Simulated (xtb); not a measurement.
# C3H6GeN (SMILES N=[C]/C=[CH]\[GeH3]): GFN2-xTB

What is the vertical doublet–quartet gap of C3H6GeN at GFN2-xTB? 

The results are computed with xtb 6.7.1.

12 further runs of the same task are left out: 12 set aside as unsound or not needed.

### Step 1. The molecule

The species is C3H6GeN (11 atoms), meant as a doublet with charge 0. As SMILES, `N=[C]/C=[CH]\[GeH3]`. Geometry: a GFN2-xTB relaxation, a rough one for these elements and not checked as a minimum. This is one conformer, not always the lowest.

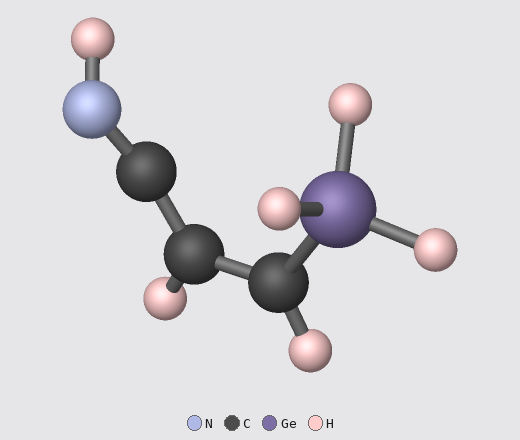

Viewed from a chosen angle; nitrogen light blue, carbon dark grey, germanium purple, hydrogen pink.

### Step 2. Energy and forces at GFN2-xTB

File mol.coord:

```
$coord
      0.507221389111      3.143975148062      3.522373907257  n
     -0.680301404865      1.411379750699      2.618385621020  c
     -1.546060531601     -0.843724920123      1.893543371398  c
     -0.946714993915     -2.004111246949     -0.388659972052  c
      1.346354274751     -0.602558072098     -2.822060302732  ge
      0.034430809991      4.990672208830      3.347612035252  h
     -2.885403922430     -1.727001808034      3.168371512331  h
     -1.814892970091     -3.813221655099     -0.752262175691  h
      0.719324249339      2.099315649108     -3.407629736970  h
      1.224410247929     -2.066302133711     -5.229760358118  h
      4.041613954521     -0.588422920686     -1.949932798956  h
$end
```

On the command line:

```
xtb mol.coord --chrg 0 -u 1 --grad --gfn2 | tee out.txt
```

Standard output:

```text
* xtb version 6.7.1
[...]
          :  # basis functions                  32          :
[...]
          :  # electrons                        27          :
[...]
          :  Hamiltonian                  GFN2-xTB          :
[...]
          :  net charge                          0          :
          :  unpaired electrons                  1          :
[...]
   *** convergence criteria satisfied after 12 iterations ***
[...]
         ::                     SUMMARY                     ::
         :::::::::::::::::::::::::::::::::::::::::::::::::::::
         :: total energy             -14.199447459124 Eh    ::
         :: gradient norm              0.000409212932 Eh/a0 ::
         :: HOMO-LUMO gap              1.768497478220 eV    ::
         ::.................................................::
         :: SCC energy               -14.428706348106 Eh    ::
         :: -> isotropic ES            0.006119320452 Eh    ::
         :: -> anisotropic ES          0.002135327467 Eh    ::
         :: -> anisotropic XC          0.013851913168 Eh    ::
         :: -> dispersion             -0.006721789286 Eh    ::
         :: repulsion energy           0.229258888983 Eh    ::
         :: add. restraining           0.000000000000 Eh    ::
         :: total charge               0.000000000000 e     ::
         :::::::::::::::::::::::::::::::::::::::::::::::::::::
[...]
        14        1.0000           -0.3062683              -8.3340 (HOMO)
        15                         -0.2412772              -6.5655 (LUMO)
[...]
     #   Z          covCN         q      C6AA      α(0)
     1   7 n        1.771    -0.213    26.438     7.614
     2   6 c        1.906     0.099    28.649     8.644
     3   6 c        2.905    -0.048    29.192     8.859
     4   6 c        2.814    -0.097    30.425     9.037
     5  32 ge       3.728     0.086   170.112    23.415
     6   1 h        0.860     0.186     1.181     1.702
     7   1 h        0.925     0.061     2.188     2.313
     8   1 h        0.926     0.035     2.521     2.483
     9   1 h        0.938    -0.043     3.918     3.095
    10   1 h        0.939    -0.033     3.698     3.006
    11   1 h        0.938    -0.032     3.676     2.997
[...]
molecular dipole:
                 x           y           z       tot (Debye)
 q only:       -0.327       0.341       0.385
   full:       -0.652       0.352       0.470       2.230
molecular quadrupole (traceless):
[...]
          | TOTAL ENERGY              -14.199447459124 Eh   |
          | GRADIENT NORM               0.000409212932 Eh/α |
          | HOMO-LUMO GAP               1.768497478220 eV   |
           -------------------------------------------------
[...]
```

Standard error:

```text
normal termination of xtb
```

Run time: 0.034 s. Hardware: 1 thread of Intel Xeon Platinum 8488C (Sapphire Rapids), shared host.

### Step 3. The quartet, same level

File input.xyz:

```xyz
11

N      0.26841     1.66372     1.86396
C     -0.36000     0.74687     1.38559
C     -0.81814    -0.44648     1.00202
C     -0.50098    -1.06053    -0.20567
Ge     0.71246    -0.31886    -1.49337
H      0.01822     2.64095     1.77148
H     -1.52689    -0.91389     1.67663
H     -0.96040    -2.01787    -0.39808
H      0.38065     1.11091    -1.80324
H      0.64793    -1.09344    -2.76747
H      2.13873    -0.31138    -1.03186
```

On the command line:

```
xtb --chrg 0 -u 3 --gfn 2 --grad --parallel 1 -- input.xyz > xtb.out 2> xtb.err
```

Standard output:

```text
* xtb version 6.7.1
[...]
          :  # basis functions                  32          :
[...]
          :  # electrons                        27          :
[...]
          :  Hamiltonian                  GFN2-xTB          :
[...]
          :  net charge                          0          :
          :  unpaired electrons                  3          :
[...]
   *** convergence criteria satisfied after 16 iterations ***
[...]
         ::                     SUMMARY                     ::
         :::::::::::::::::::::::::::::::::::::::::::::::::::::
         :: total energy             -13.998991269175 Eh    ::
         :: gradient norm              0.216397865514 Eh/a0 ::
         :: HOMO-LUMO gap              0.952089241925 eV    ::
         ::.................................................::
         :: SCC energy               -14.228250158164 Eh    ::
         :: -> isotropic ES            0.006900328708 Eh    ::
         :: -> anisotropic ES          0.003318655424 Eh    ::
         :: -> anisotropic XC          0.009517485065 Eh    ::
         :: -> dispersion             -0.006596957743 Eh    ::
         :: repulsion energy           0.229258888989 Eh    ::
         :: add. restraining           0.000000000000 Eh    ::
         :: total charge               0.000000000000 e     ::
         :::::::::::::::::::::::::::::::::::::::::::::::::::::
[...]
        15        1.0000           -0.1886789              -5.1342 (HOMO)
        16                         -0.1536902              -4.1821 (LUMO)
[...]
     #   Z          covCN         q      C6AA      α(0)
     1   7 N        1.771    -0.238    27.046     7.701
     2   6 C        1.906    -0.024    31.746     9.100
     3   6 C        2.905     0.011    27.780     8.642
     4   6 C        2.814    -0.078    29.926     8.963
     5  32 Ge       3.728     0.084   170.154    23.418
     6   1 H        0.860     0.168     1.283     1.774
     7   1 H        0.925     0.040     2.449     2.447
     8   1 H        0.926     0.041     2.432     2.439
     9   1 H        0.938    -0.004     3.128     2.765
    10   1 H        0.939    -0.022     3.458     2.907
    11   1 H        0.938     0.022     2.702     2.570
[...]
molecular dipole:
                 x           y           z       tot (Debye)
 q only:       -0.060      -0.050      -0.344
   full:       -0.309      -0.130      -0.224       1.026
molecular quadrupole (traceless):
[...]
          | TOTAL ENERGY              -13.998991269175 Eh   |
          | GRADIENT NORM               0.216397865514 Eh/α |
          | HOMO-LUMO GAP               0.952089241925 eV   |
           -------------------------------------------------
[...]
```

Standard error:

```text
normal termination of xtb
```

Run time: 0.034 s. Hardware: 1 thread of Intel Xeon Platinum 8488C (Sapphire Rapids), shared host.

### Step 4. Results

At GFN2-xTB:

```
                                        quantity          value
                           doublet: total energy   -14.19945 Eh
                          doublet: dipole moment         2.23 D
            doublet: HOMO energy (partly filled)       -8.33 eV
                            doublet: LUMO energy       -6.57 eV
                      doublet: dispersion energy  -17.65 kJ/mol
               doublet: largest force on an atom     0.013 eV/Å
         doublet: mean polarisability (D4 model)     73.2 bohr³
                           quartet: total energy   -13.99899 Eh
                          quartet: dipole moment         1.03 D
            quartet: HOMO energy (partly filled)       -5.13 eV
                            quartet: LUMO energy       -4.18 eV
                      quartet: dispersion energy  -17.32 kJ/mol
               quartet: largest force on an atom     7.765 eV/Å
         quartet: mean polarisability (D4 model)     72.7 bohr³
vertical energy of the quartet above the doublet       5.455 eV
```

The method runs without spin polarisation, so open shells lack the exchange term that lowers high spin: such gaps come out too high and can have the wrong sign. At this shape the quartet lies 5.45 eV (126 kcal/mol) above the doublet. Mulliken charges (quartet) run from -0.24 on N1 to +0.17 on H6.
